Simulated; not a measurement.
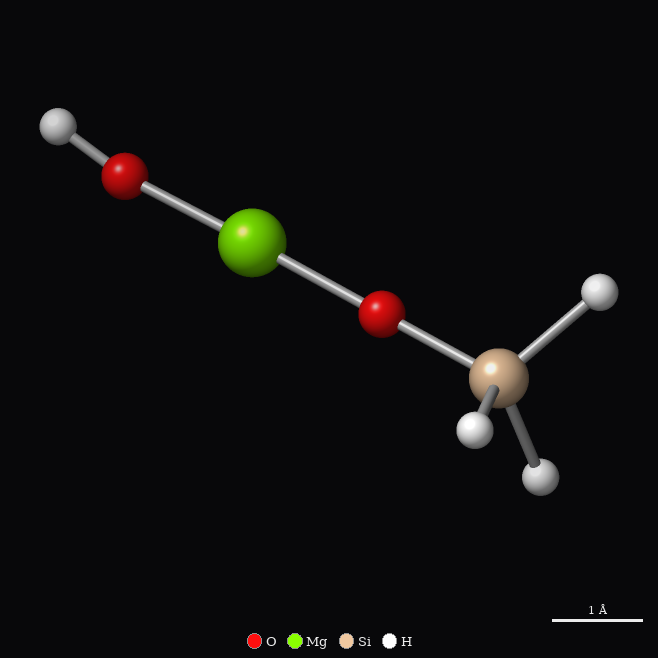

The structure as it stands in the input.

Input file:

```yaml
crystal:
  periodic: [false, false, false]
  atoms:
    - {symbol: O, position_ang: [0.627228, 2.945124, -1.418279]}
    - {symbol: Mg, position_ang: [0.282468, 1.391196, -0.678580]}
    - {symbol: O, position_ang: [-0.007577, -0.198952, 0.087979]}
    - {symbol: Si, position_ang: [-0.272271, -1.630635, 0.777572]}
    - {symbol: H, position_ang: [0.549104, 3.780741, -1.856571]}
    - {symbol: H, position_ang: [-1.219193, -1.515432, 1.926002]}
    - {symbol: H, position_ang: [-0.860911, -2.601740, -0.191590]}
    - {symbol: H, position_ang: [0.993350, -2.227303, 1.297767]}
basis:
  gaussian: {orbitals: "6-31G*"}
hamiltonian: {xc: {name: r2SCAN}}
md: {timestep: 1 fs, n_steps: 20, ensemble: nve, temperature: 1500, initial_velocities: maxwell_boltzmann, seed: 243}
```

Command:

```sh
dft run in.yaml --threads 4 --pin off --events-out ev --progress --plain --max-ram 10444MiB
```

Output (its end):

```
mean field -17479.34376761 eV, -642.3540355349 hartree, gradient 8.2e-5 eV, S^2 0.000000; 1 other end points of the search recorded, 0 dependent functions left out
the calculation of the forces begins
reference -17479.34378463 eV, -642.3540361603 hartree; 23, 23 occupied and 53, 53 virtual orbitals, 866 factors
md step    19: t =    19.00 fs  T =  1004.9 K  F+E_penalty+E_count = -17479.34376761 eV  E_kin = 0.779364 eV  conserved = -17478.56440354 eV  (26 SCF iters)
these checks for a lower state are left out or cut short: starts, cluster_reference, orbital_swaps, neighbouring_geometries, increment
866 factors; their error is unknown
mean field -17479.37025911 eV, -642.3550090795 hartree, gradient 6.7e-6 eV, S^2 0.000000; 0 other end points of the search recorded, 0 dependent functions left out
the calculation of the forces begins
reference -17479.37027608 eV, -642.3550097033 hartree; 23, 23 occupied and 53, 53 virtual orbitals, 866 factors
866 factors; their error is unknown
mean field -17479.37025911 eV, -642.3550090795 hartree, gradient 6.6e-6 eV, S^2 0.000000; 1 other end points of the search recorded, 0 dependent functions left out
the calculation of the forces begins
reference -17479.37027608 eV, -642.3550097033 hartree; 23, 23 occupied and 53, 53 virtual orbitals, 866 factors
md step    20: t =    20.00 fs  T =  1031.0 K  F+E_penalty+E_count = -17479.37025911 eV  E_kin = 0.799636 eV  conserved = -17478.57062301 eV  (26 SCF iters)
Total energy: -17479.37027608 eV, -642.3550097033 hartree
Atom 0 at     0.508203     2.959579    -1.357986 Å, force     0.117589     0.612398    -0.258103 eV/Å
Atom 1 at     0.397540     1.354834    -0.686710 Å, force    -0.133906    -0.142041     0.059227 eV/Å
Atom 2 at    -0.021760    -0.281762    -0.097142 Å, force    -0.062468     0.155736    -0.669192 eV/Å
Atom 3 at    -0.289091    -1.564050     0.810839 Å, force    -1.649663    -2.643832     1.652086 eV/Å
Atom 4 at     0.557994     3.912957    -1.297456 Å, force     0.011252    -0.069788     0.023820 eV/Å
Atom 5 at    -1.251633    -1.314119     2.013334 Å, force     0.592194     0.193129    -0.743981 eV/Å
Atom 6 at    -0.990379    -2.966326     0.284861 Å, force     0.814272     1.839602    -0.072180 eV/Å
Atom 7 at     0.954667    -2.089760     1.425290 Å, force     0.310731     0.054798     0.008323 eV/Å
Dipole moment:     0.288514     0.602859    -0.127801 e Å
```

The run converged.

Cost: the run behind this (8 atoms in its input) took 29 s (wall time) on 4 threads of Arm Neoverse V1. The host was shared with other jobs. The program was a development build.
